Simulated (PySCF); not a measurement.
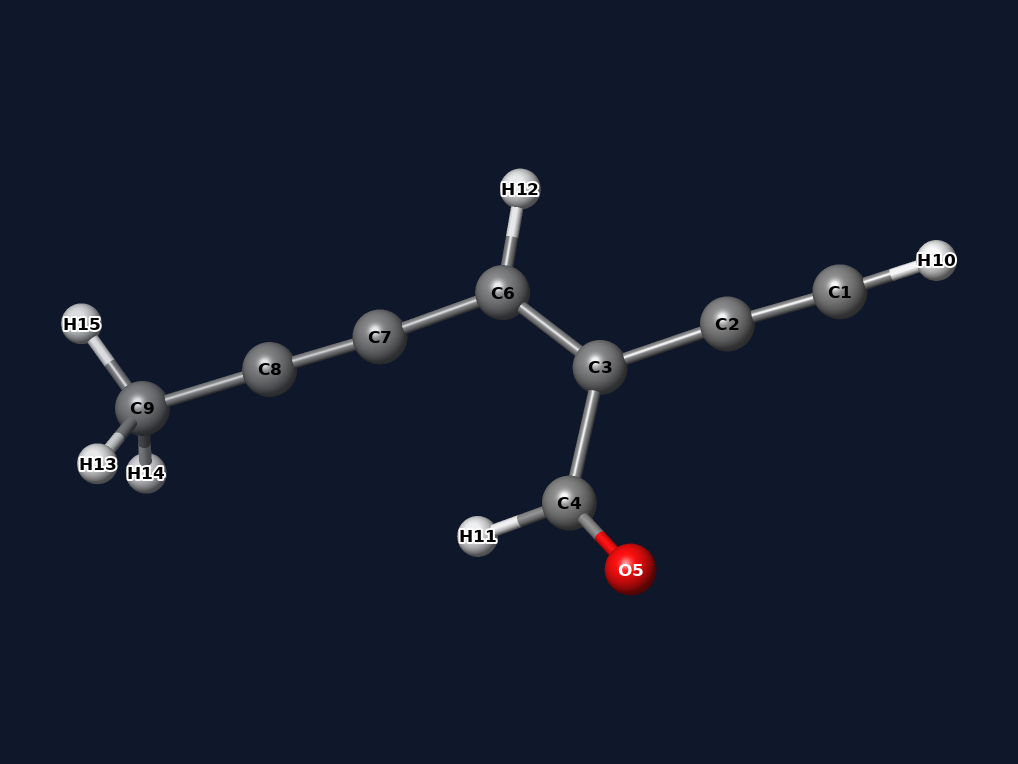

State: charge +1, doublet. The computed structure is the end point of a GFN2-xTB optimisation. No frequency run is at hand to confirm it as a minimum. Method: UKS B3LYP, pcH-1 on C H O, non-relativistic (PySCF 2.14.0). Fermi-contact and spin-dipolar terms alone, no spin-orbit part.

Which nucleus has the largest dipolar (anisotropic) hyperfine coupling?

Answer. 13C at C1: principal values −30.1, −25.7, 55.8 MHz.

List the isotropic and dipolar parts for the nuclei with the largest dipolar parts, one of each equivalent set.

| atom | isotope | a_iso (MHz) | dipolar part (MHz) |
| --- | --- | --- | --- |
| C1 | 13C | 25.1 | −30.1, −25.7, 55.8 |
| C8 | 13C | 16.2 | −24.2, −22.8, 46.9 |
| C3 | 13C | 16.1 | −20.9, −18.7, 39.6 |
| O5 | 17O | −5.3 | −36.9, 13.7, 23.2 |
| C6 | 13C | −2.6 | −10.3, −8.4, 18.7 |
| H10 | 1H | −28.7 | −13.2, −2.8, 16.0 |
| C7 | 13C | −14.1 | −11.9, −2.9, 14.8 |
| C2 | 13C | −25.2 | −8.9, 1.6, 7.3 |

Cost: the PySCF run behind this (15 atoms in its input) needed 85 s of wall time on one thread of Arm Neoverse V1, with a peak memory of 0.96 GiB. The host was shared with other jobs, which can slow a run.
